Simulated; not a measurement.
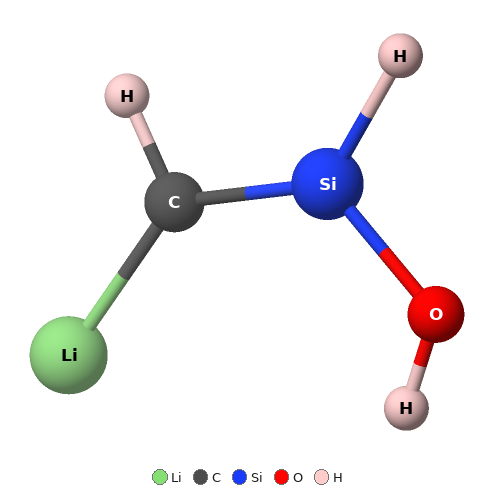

The picture shows a molecular structure as a ball-and-stick model.

Computed geometry: PBE0-D4/def2-TZVP optimisation. No frequency run is at hand to confirm it as a minimum.

> Count the atoms of each element.

CH3LiOSi, 7 atoms: 1 carbon, 3 hydrogen, 1 lithium, 1 oxygen and 1 silicon.

> What is the point group of this geometry?

Cs.

> Count the bonded pairs by element.

1 C–Li, 1 C–Si, 1 C–H, 1 O–Si, 1 O–H, 1 Si–H. Sticks follow a distance rule.

> How many atoms are distinct by symmetry?

7: 1 Li, 1 C, 1 Si, 1 O, 1 H, 1 H, 1 H.

More results for the same structure follow; atom numbers are the same in all pictures, views and colours differ.

## Geometry

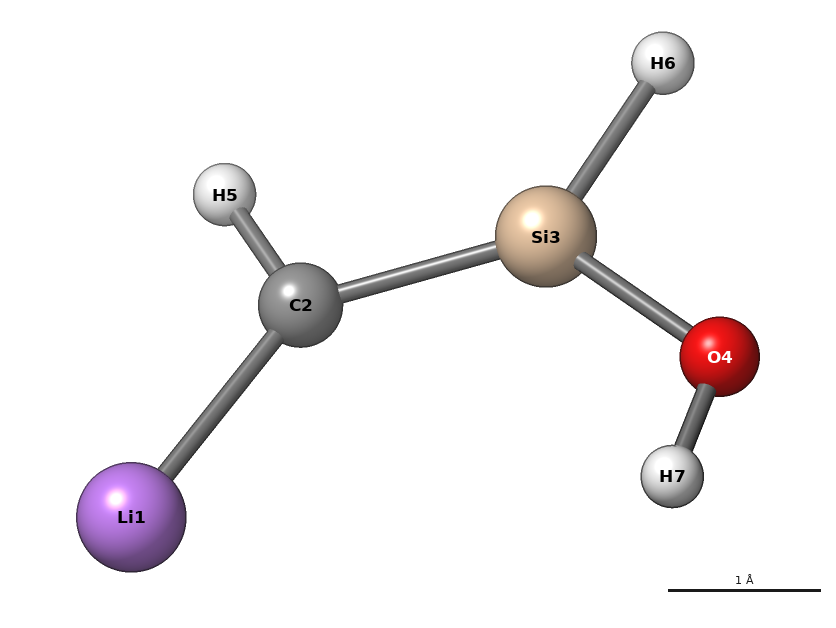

Numbered structure. No frequency run is at hand to confirm it as a minimum.

Which atoms are bonded, and how long are the bonds?

```tsv
bond	length (Å)
Li1–C2	1.898
C2–Si3	1.690
C2–H5	1.099
Si3–O4	1.653
Si3–H6	1.485
O4–H7	0.959
```

## Dipole moment

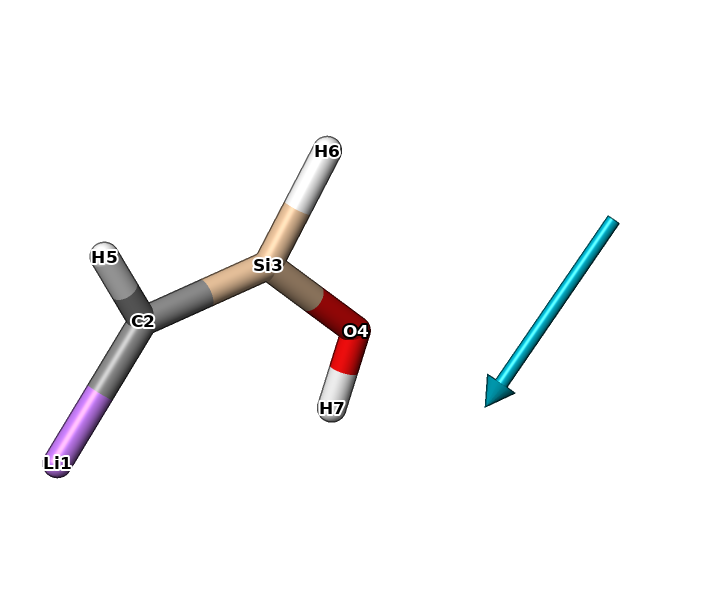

The arrow beside the molecule shows the direction of the dipole moment, from the negative to the positive end (its length means nothing). No frequency run is at hand to confirm it as a minimum. Level of theory: RKS PBE0-D4/def2-TZVP.

> How large is the dipole moment?

6.60 D; it points from the side of H6 to the side of Li1 (the outermost atoms at the two ends).

## Electronic properties

No frequency run is at hand to confirm it as a minimum. Level of theory: RKS PBE-D4/def2-TZVPP.

> What is the dispersion correction?

−13.0 kJ/mol.

## Charges

The questions are on Mulliken charges. No frequency run is at hand to confirm it as a minimum. Method: RKS PBE0-D4/def2-TZVP.

> Which atom carries the highest charge (most positive or least negative)?

Li1 (0.73 e).

> And the lowest?

C2 (−1.01 e).

Give the Mulliken charges atom by atom.

```json
{"atom": "Li1", "value (e)": "0.73"}
{"atom": "C2", "value (e)": "−1.01"}
{"atom": "Si3", "value (e)": "0.39"}
{"atom": "O4", "value (e)": "−0.52"}
{"atom": "H5", "value (e)": "0.13"}
{"atom": "H6", "value (e)": "−0.03"}
{"atom": "H7", "value (e)": "0.31"}
```

Mulliken values depend strongly on the basis set and can even reverse the polarity of a bond.

Wall-clock times with 7 atoms in the input: PBE-D4/def2-TZVPP, 1.5 s; PBE0-D4/def2-TZVP, 16 s. They ran on 2 threads of Arm Neoverse V2. Launch command: `dft run in.yaml --threads 2 --pin off --events-out ev --progress --plain --max-ram 4352MiB`. Each time covers all that its run computed. The hosts were shared with other jobs. The program was a development build.
